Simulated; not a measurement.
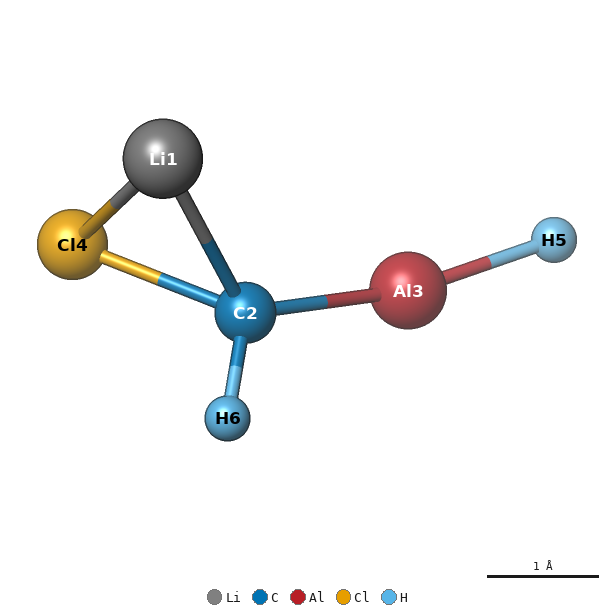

Orthographic view. Distant atoms are faded towards the background colour. State: charge +1, singlet. The geometry was computed by an optimisation with PBE0-D4/def2-TZVP. No frequency run is at hand to confirm it as a minimum.

Give the geometry as a Z-matrix, atoms in numerical order, with these reference atoms: 2 to 1; 3 to 2, 1; 4 to 2, 3, 1; 5 to 3, 4, 2; 6 to 2, 4, 1.

```
Li 
C    1   2.074
Al   2   1.837   1   126.4
Cl   2   1.800   3   117.2   1    86.0
H    3   1.560   4   148.8   2  -153.2
H    2   1.090   4   109.3   1    99.0
```

Run time: the PBE0-D4/def2-TZVP run behind this (6 atoms in its input) took 14 s of wall time on 2 threads of Intel Xeon 6975P-C. The host was shared, and the program was a development build.
